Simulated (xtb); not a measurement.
C₂H₃ClSi: energy and gradient calculation

C₂H₃ClSi, SMILES Cl[SiH]1C=C1, computed with GFN0-xTB (xtb 6.7.1).

The geometry was optimised with GFN2-xTB.

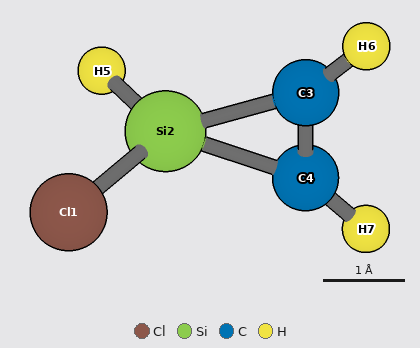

The structure (ball-and-stick view, seen at a tilt; atoms are numbered from 1 in the order of the input). Bond lengths as drawn: Cl–Si 2.02 Å, C–C 1.34 Å, C–H 1.08 Å, C–Si 1.86 Å and H–Si 1.44 Å.

## Input file (coord)
```
$coord
     -3.469801726470     -3.318585841978     -1.056470287233  cl
     -1.400778387140     -0.118920465023     -1.037270669807  si
      0.572001200663      0.769817731389      1.732009582265  c
      2.001314452285     -0.138857075638     -0.154711877823  c
     -2.476845134286      1.718290170600     -2.746338976919  h
      0.908315759063      1.454616684431      3.615386227112  h
      3.981615150064     -0.495051552868     -0.438945584228  h
$end
```

Launch command:
```bash
xtb coord --gfn 0 --grad -P 1 > run.log
```

## Output
```
* xtb version 6.7.1
   ID    Z sym.   atoms
    1   17 cl     1
    2   14 si     2
    3    6 c      3, 4
    4    1 h      5-7

           -------------------------------------------------
          |                Calculation Setup                |
           -------------------------------------------------

          program call               : xtb coord --gfn 0 --grad -P 1
          coordinate file            : coord
          omp threads                :                     1

           -------------------------------------------------
          |                 G F N 0 - x T B                 |
           -------------------------------------------------

      * Hamiltonian:
        H0-scaling (s, p, d)           2.000000    2.486800    2.270000
        zeta-weighting                 1.000000
      * Dispersion:
        s8                             2.850000
        a1                             0.800000
        a2                             4.600000
        s9                             0.000000
      * Repulsion:
        kExp                           1.500000
        rExp                           1.000000
      * Coulomb:
        alpha                          0.000000
        third order                    atomic
        anisotropic                    false
      * Polar bond correction:
        rad-shift                      0.053700
        strength                      -0.012900
        en-exp                         3.484700
        en-scale                       0.509700

          ...................................................
          :                      SETUP                      :
          :.................................................:
          :  # basis functions                  34          :
          :  # atomic orbitals                  32          :
          :  # shells                           16          :
          :  # electrons                        22          :
          :  electronic temp.          300.0000000     K    :
          :  accuracy                    1.0000000          :
          :  -> integral cutoff          0.2500000E+02      :
          :  -> integral neglect         0.1000000E-07      :
          ...................................................
  Checking positiv definite overlap ...  done.

         #    Occupation            Energy/Eh            Energy/eV
      -------------------------------------------------------------
         1        2.0000           -0.9715802             -26.4380
       ...           ...                  ...                  ...
         5        2.0000           -0.5339011             -14.5282
         6        2.0000           -0.4739747             -12.8975
         7        2.0000           -0.4600856             -12.5196
         8        2.0000           -0.4576423             -12.4531
         9        2.0000           -0.4545756             -12.3696
        10        2.0000           -0.4486689             -12.2089
        11        2.0000           -0.3902362             -10.6189 (HOMO)
        12                         -0.2763525              -7.5199 (LUMO)
        13                         -0.2464792              -6.7070
        14                         -0.2031614              -5.5283
        15                         -0.1649993              -4.4899
        16                         -0.1617265              -4.4008
       ...                                ...                  ...
        32                          0.9796861              26.6586
      -------------------------------------------------------------
                  HL-Gap            0.1138838 Eh            3.0989 eV
             Fermi-level            0.0000000 Eh            0.0000 eV

 EHT (total)                   0 d,  0 h,  0 min,  0.002 sec
 EHT setup                      ...        0 min,  0.000 sec (  2.518%)
 Coordination number            ...        0 min,  0.000 sec (  0.937%)
 EEQ model density              ...        0 min,  0.000 sec (  1.027%)
 D4 Dispersion                  ...        0 min,  0.000 sec (  4.392%)
 Integral evaluation            ...        0 min,  0.001 sec ( 28.129%)
 Cholesky factorization         ...        0 min,  0.000 sec (  1.748%)
 Zeroth order Hamiltonian       ...        0 min,  0.000 sec ( 13.706%)
 Gradient calculation           ...        0 min,  0.001 sec ( 43.471%)

         :::::::::::::::::::::::::::::::::::::::::::::::::::::
         ::                     SUMMARY                     ::
         :::::::::::::::::::::::::::::::::::::::::::::::::::::
         :: total energy             -11.913666978864 Eh    ::
         :: gradient norm              0.028184222196 Eh/a0 ::
         :: HOMO-LUMO gap              3.098935468222 eV    ::
         ::.................................................::
         :: H0 energy                -11.983835807523 Eh    ::
         :: repulsion energy           0.141728488772 Eh    ::
         :: electrostat energy        -0.069837979957 Eh    ::
         :: -> Gsolv                   0.000000000000 Eh    ::
         ::    -> Gsasa                0.000000000000 Eh    ::
         ::    -> Gshift               0.000000000000 Eh    ::
         :: dispersion energy         -0.001721680157 Eh    ::
         :: short-range corr.          0.000000000000 Eh    ::
         :: add. restraining           0.000000000000 Eh    ::
         :: total charge               0.000000000000 e     ::
         :::::::::::::::::::::::::::::::::::::::::::::::::::::

           -------------------------------------------------
          |                Property Printout                |
           -------------------------------------------------

    * Orbital Energies and Occupations

         #    Occupation            Energy/Eh            Energy/eV
      -------------------------------------------------------------
         1        2.0000           -0.9715802             -26.4380
         2        2.0000           -0.6360458             -17.3077
         3        2.0000           -0.5856436             -15.9362
         4        2.0000           -0.5795638             -15.7707
         5        2.0000           -0.5339011             -14.5282
         6        2.0000           -0.4739747             -12.8975
         7        2.0000           -0.4600856             -12.5196
         8        2.0000           -0.4576423             -12.4531
         9        2.0000           -0.4545756             -12.3696
        10        2.0000           -0.4486689             -12.2089
        11        2.0000           -0.3902362             -10.6189 (HOMO)
        12                         -0.2763525              -7.5199 (LUMO)
        13                         -0.2464792              -6.7070
        14                         -0.2031614              -5.5283
        15                         -0.1649993              -4.4899
        16                         -0.1617265              -4.4008
        17                         -0.1263011              -3.4368
        18                         -0.1105712              -3.0088
        19                         -0.0731039              -1.9893
        20                         -0.0721279              -1.9627
        21                         -0.0619238              -1.6850
        22                         -0.0581133              -1.5813
       ...                                ...                  ...
        32                          0.9796861              26.6586
      -------------------------------------------------------------
                  HL-Gap            0.1138838 Eh            3.0989 eV
             Fermi-level            0.0000000 Eh            0.0000 eV

     #   Z          covCN         q      C6AA      α(0)
     1  17          0.804    -0.295   106.417    15.768
     2  14          3.486     0.573   138.130    21.983
     3   6          2.786    -0.275    37.472     9.995
     4   6          2.786    -0.274    37.469     9.994
     5   1          0.923    -0.074     4.747     3.407
     6   1          0.926     0.173     1.247     1.746
     7   1          0.926     0.173     1.247     1.746

 Mol. C6AA /au·bohr⁶  :       1488.748621
 Mol. C8AA /au·bohr⁸  :      60611.123049
 Mol. α(0) /au        :         64.640468

Wiberg/Mayer (AO) data.
largest (>0.10) Wiberg bond orders for each atom

 ---------------------------------------------------------------------------
     #   Z sym  total        # sym  WBO       # sym  WBO       # sym  WBO
 ---------------------------------------------------------------------------
     1  17      1.219 --     2      1.141
     2  14      4.042 --     1      1.141     3      0.975     4      0.974
                             5      0.885
     3   6      3.867 --     4      1.887     2      0.975     6      0.956
     4   6      3.867 --     3      1.887     2      0.974     7      0.956
     5   1      0.945 --     2      0.885
     6   1      0.997 --     3      0.956
     7   1      0.997 --     4      0.956
 ---------------------------------------------------------------------------

Topologies differ in total number of bonds
Writing topology from bond orders to xtbtopo.mol

 dipole moment from electron density (au)
     X       Y       Z
  -0.5015   0.0757  -0.4137  total (Debye):    1.664

           -------------------------------------------------
          | TOTAL ENERGY              -11.913666978864 Eh   |
          | GRADIENT NORM               0.028184222196 Eh/α |
          | HOMO-LUMO GAP               3.098935468222 eV   |
           -------------------------------------------------

------------------------------------------------------------------------
------------------------------------------------------------------------
 total:
 *  cpu-time:     0 d,  0 h,  0 min,  0.013 sec
 * ratio c/w:     0.999 speedup
 SCF:
 *  cpu-time:     0 d,  0 h,  0 min,  0.002 sec
 * ratio c/w:     1.000 speedup
```

## Standard error
```
normal termination of xtb
```

## Summary

```csv
quantity,value
outcome,converged
electrons treated,22
total energy,−11.913667 hartree
dispersion energy,−0.001722 hartree
basis functions,34
largest force,0.801 eV/Å
HOMO,−10.62 eV
LUMO,−7.52 eV
dipole moment,1.66 D
hardware,"1 thread of Arm Neoverse N1, 16 GiB of memory available, shared host"
peak memory,0.076 GiB
```
